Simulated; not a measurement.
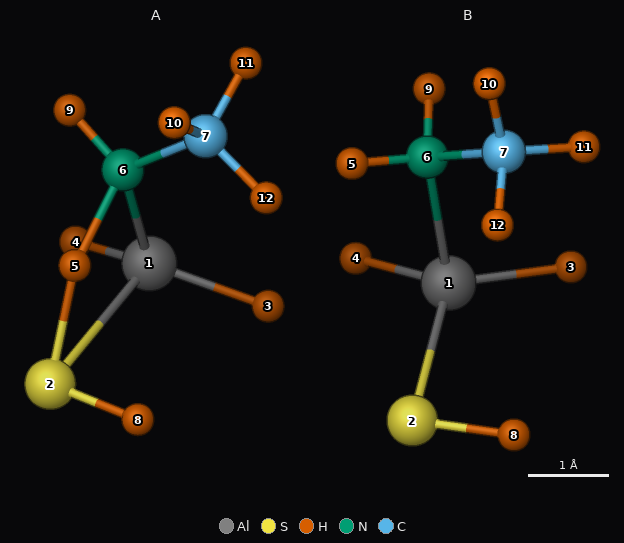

Two geometries of CH$_{8}$AlNS (started from a transition state, displaced along its imaginary mode), drawn at one scale. One is the start of a relaxation, the other its converged end. A ball-and-stick model, seen from a free direction.

Method: RKS PBE0-D4/def2-TZVP. Set-up: force threshold 0.005 eV/Å; at most 200 steps.

**Which geometry has the lower energy?**

Structure B is the relaxed one. The largest move after the best rigid fit is that of H5, 1.35 Å. By element the largest moves are H 1.35 Å, S 0.78 Å, Al 0.32 Å, C 0.29 Å, N 0.19 Å. Some distances before and after: S2–H5 1.549 → 3.329 Å, H5–N6 1.388 → 1.016 Å, Al1–S2 2.465 → 2.239 Å, Al1–N6 1.891 → 2.042 Å. Bonds break, among them: S2–H5 (1.55 → 3.33 Å). Bond angles that change, for instance: S2–Al1–N6 80.3° → 101.5°, H4–Al1–N6 113.4° → 99.2°, H3–Al1–N6 113.6° → 100.2°. Over 27 accepted moves (28 points after the start) the energy falls by 29.6 kcal/mol. The largest force component goes from 1.2 to 0.0041 eV/Å. The line search rejected the trial step at point 19 of the run, counted from 0. Cost: 84 s on 4 threads of Arm Neoverse V1 (shared host).
